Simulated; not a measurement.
# The band structure of 1T-ZnBr₂ monolayer

1T-ZnBr₂ monolayer, with a = 3.586 Å in the plane. The bands below were taken from an RPBE calculation by the program (a plane-wave cutoff of 420 eV and 18 × 18 × 1 k-points). Zero is the top of the valence band.

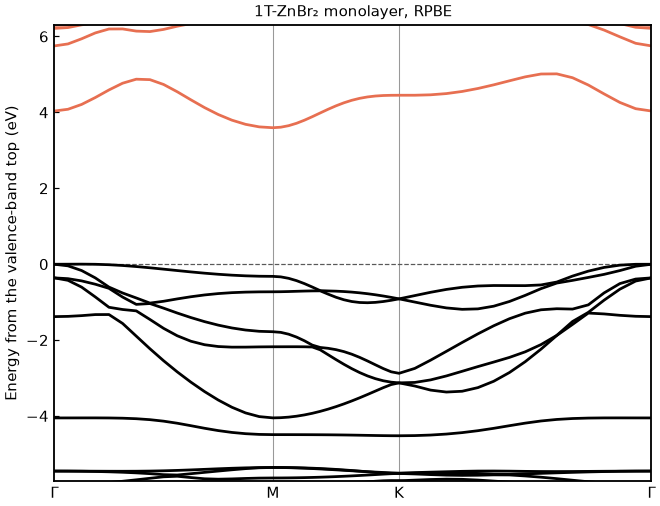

**Where on the path is the highest filled state?** Between Γ and M (about 13 % of the way from Γ).

**Where does the lowest empty state lie?** At M.

**Is the gap on this path direct, and how large is it?** Indirect, 3.59 eV; the smallest vertical gap is 3.92 eV.

RPBE as a rule gives too small a gap, so the measured one is probably larger. The run leaves out spin–orbit coupling, which splits some of these bands by up to a few tenths of an eV.

The run (SCF, bands and DOS, RPBE-D3(BJ), ZnBr2, 3 atoms, k-mesh 18×18×1, cutoff 420 eV) took 33 s on 4 threads of AMD EPYC 7571, shared host.
